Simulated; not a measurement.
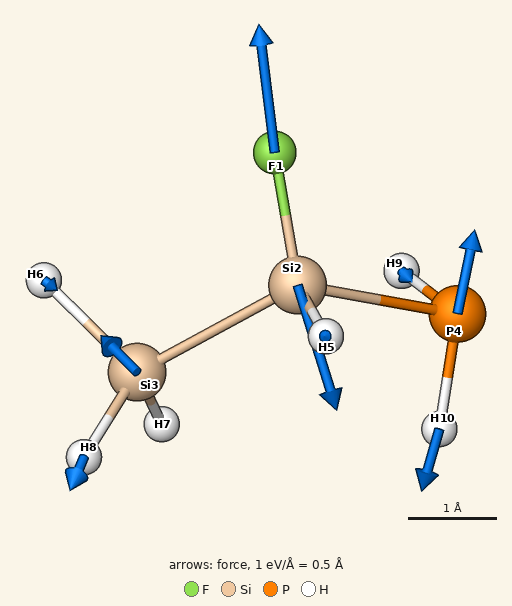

Starting geometry of Si₂PH₆F with the computed forces as blue arrows. A ball-and-stick model, seen from a free direction.

The run was meant to prepare an end point of a later path (torsion) calculation, from a guessed geometry; whether the relaxed structure still is that end point isn't judged here.

These are results of an electronic-structure code, RKS PBE0-D4/6-31G*, not measurements. (no spin polarisation; force threshold 0.015 eV/Å; at most 40 steps)

Is this structure relaxed? If not, where do the atoms go?

It isn't relaxed: the largest force vector, on Si2, is 3.04 eV/Å. The final displacements have little in common with the starting forces (cosine between the two patterns 0.00). After 22 accepted moves (24 points after the start) the energy has fallen by 31.3 kJ/mol. The largest force component goes from 3 to 0.0086 eV/Å. The line search rejected the trial steps at points 11, 12 of the run, counted from 0. The forces were under the threshold at step 9 (counted from 0), but the run went on from there. The atom that moves furthest after the best rigid fit is H7 (1.10 Å). Largest moves by element: H 1.10 Å, F 0.60 Å, P 0.42 Å, Si 0.16 Å. Some distances before and after: F1–Si2 1.545 → 1.621 Å, P4–H10 1.361 → 1.424 Å, Si2–Si3 2.289 → 2.337 Å, Si3–H8 1.442 → 1.490 Å. Among the angles between lasting bonds that change: Si2–Si3–H7 112.8° → 107.4°, Si2–P4–H10 97.4° → 92.3°, H6–Si3–H7 104.8° → 108.4°. Among other motions, groups turn about Si2–Si3 by about 65°.

Cost: the PBE0-D4/6-31G* relaxation behind this (10 atoms in its input) took 1.8 min on one thread of Arm Neoverse V2, with a peak memory of 0.17 GiB. The command was `dft run input.yaml --threads 1 --pin off --max-ram 2048MiB --backend cpu --events-out ev --progress --plain --runs-dir out`. The host was shared with other jobs. The program was a development build.
